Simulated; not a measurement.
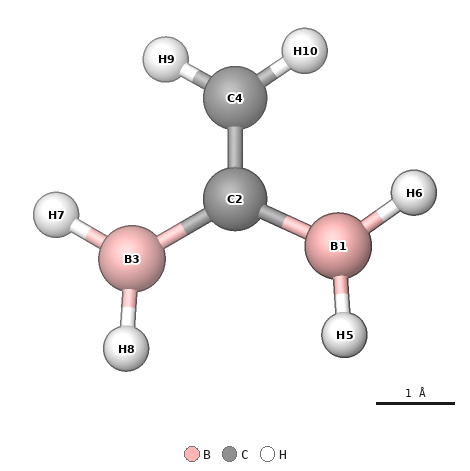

Figure 1. The structure (ball-and-stick view, seen at a tilt; atoms are numbered from 1 in the order of the input).

**Two runs on C$_{2}$H$_{6}$B$_{2}$**

System: C$_{2}$H$_{6}$B$_{2}$.
Method of run 1: RKS PBE-D4/def2-TZVPP.

The geometry comes from this level: PBE0-D4/def2-TZVP. Text and figures count atoms from 1; the logs count them from 0 in places.

## Input file, run 1
```yaml
crystal:
  periodic: [false, false, false]
  atoms:
    - {symbol: B, position_ang: [-1.164389, 0.586069, -0.819541]}
    - {symbol: C, position_ang: [0.009226, 0.011282, 0.009914]}
    - {symbol: B, position_ang: [0.509181, -1.451822, -0.061655]}
    - {symbol: C, position_ang: [0.642547, 0.848496, 0.862730]}
    - {symbol: H, position_ang: [-1.777905, -0.095354, -1.588296]}
    - {symbol: H, position_ang: [-1.469293, 1.739898, -0.692071]}
    - {symbol: H, position_ang: [1.434789, -1.794531, 0.621237]}
    - {symbol: H, position_ang: [-0.007518, -2.253254, -0.784459]}
    - {symbol: H, position_ang: [1.475901, 0.517912, 1.481179]}
    - {symbol: H, position_ang: [0.347460, 1.891305, 0.970942]}
basis:
  gaussian: {orbitals: def2-TZVPP}
hamiltonian: {xc: pbe, dispersion: d4}
```

Command:
```bash
dft run in.yaml --threads 2 --pin off --events-out ev --progress --plain --max-ram 4352MiB
```

Hardware: 2 threads of Arm Neoverse V1, 23 GiB of memory available, shared host.

## Output (run 1)
```
Functional definition: PBE
  parameter kappa = 0.804
  parameter beta = 0.06672455060314922
  exchange = pbe_x(kappa = kappa, mu = beta*pi^2/3)
  correlation = pbe_c(beta = beta)
1052 factors; their error is unknown
mean field evaluation 1: about -3508.9559 eV, gradient 5.8e1 eV
mean field evaluation 2: about -3495.9544 eV, gradient 8.7e1 eV
mean field evaluation 4: about -3517.9265 eV, gradient 5.1e0 eV
mean field evaluation 8: about -3517.9702 eV, gradient 5.5e-1 eV
mean field evaluation 16: about -3517.9705 eV, gradient 6.9e-5 eV
mean field -3517.97054815 eV, -129.2830330784 hartree, gradient 6.9e-5 eV, S^2 0.000000; 0 other end points of the search recorded, 0 dependent functions left out
reference -3517.97059513 eV, -129.2830348050 hartree; 14, 14 occupied and 194, 194 virtual orbitals, 1052 factors
Total energy: -3518.13343683 eV, -129.2890191270 hartree
```

The input of run 2 differs as follows (lines with − go, lines with + come):
```diff
-    - {symbol: B, position_ang: [-1.164389, 0.586069, -0.819541]}
-    - {symbol: C, position_ang: [0.009226, 0.011282, 0.009914]}
-    - {symbol: B, position_ang: [0.509181, -1.451822, -0.061655]}
-    - {symbol: C, position_ang: [0.642547, 0.848496, 0.862730]}
-    - {symbol: H, position_ang: [-1.777905, -0.095354, -1.588296]}
-    - {symbol: H, position_ang: [-1.469293, 1.739898, -0.692071]}
-    - {symbol: H, position_ang: [1.434789, -1.794531, 0.621237]}
-    - {symbol: H, position_ang: [-0.007518, -2.253254, -0.784459]}
-    - {symbol: H, position_ang: [1.475901, 0.517912, 1.481179]}
-    - {symbol: H, position_ang: [0.347460, 1.891305, 0.970942]}
+    - {symbol: B, position_ang: [-1.206570, 0.581291, -1.009269]}
+    - {symbol: C, position_ang: [-0.182879, -0.055589, -0.038604]}
+    - {symbol: B, position_ang: [0.368803, -1.496956, -0.156308]}
+    - {symbol: C, position_ang: [0.260675, 0.702681, 0.989710]}
+    - {symbol: H, position_ang: [-1.647655, -0.028529, -1.939516]}
+    - {symbol: H, position_ang: [-1.568919, 1.711209, -0.828602]}
+    - {symbol: H, position_ang: [1.165734, -1.892692, 0.649221]}
+    - {symbol: H, position_ang: [0.017894, -2.229777, -1.034698]}
+    - {symbol: H, position_ang: [0.980626, 0.325079, 1.714505]}
+    - {symbol: H, position_ang: [-0.082132, 1.725444, 1.140277]}
```

How does run 2 compare with run 1?

The energy is the same within 0.01 kcal/mol.

## Output (run 2)
```
Functional definition: PBE
  parameter kappa = 0.804
  parameter beta = 0.06672455060314922
  exchange = pbe_x(kappa = kappa, mu = beta*pi^2/3)
  correlation = pbe_c(beta = beta)
1052 factors; their error is unknown
mean field evaluation 1: about -3508.9550 eV, gradient 5.8e1 eV
mean field evaluation 2: about -3495.9501 eV, gradient 8.7e1 eV
mean field evaluation 4: about -3517.9268 eV, gradient 5.1e0 eV
mean field evaluation 8: about -3517.9701 eV, gradient 5.5e-1 eV
mean field evaluation 16: about -3517.9705 eV, gradient 4.7e-5 eV
mean field -3517.97051464 eV, -129.2830318470 hartree, gradient 4.7e-5 eV, S^2 0.000000; 0 other end points of the search recorded, 0 dependent functions left out
reference -3517.97056162 eV, -129.2830335736 hartree; 14, 14 occupied and 194, 194 virtual orbitals, 1052 factors
Total energy: -3518.13340462 eV, -129.2890179434 hartree
```

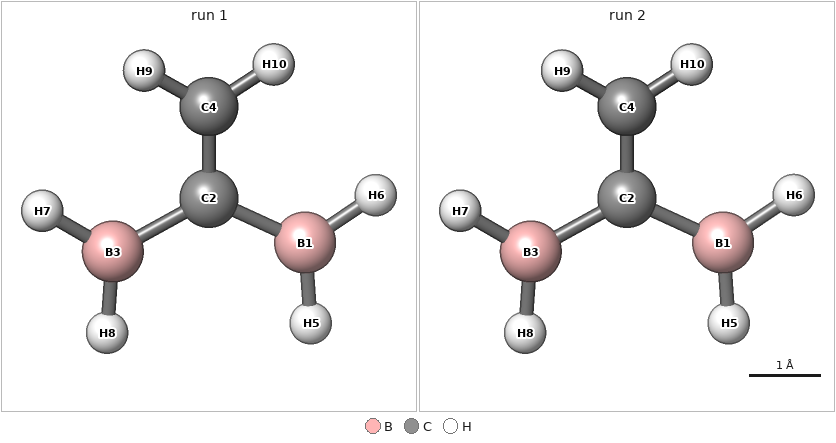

Figure 2. The two input geometries at one scale (ball-and-stick view, seen at a tilt). No atom moves by more than 0.005 Å after the best rigid fit.

## The two runs side by side

| quantity | run 1 | run 2 |
| --- | --- | --- |
| outcome | converged | converged |
| total energy (hartree) | −129.289019 | −129.289018 |
| basis functions | 208 | 208 |
| wall time (shared host) | 2.1 s | 2.1 s |
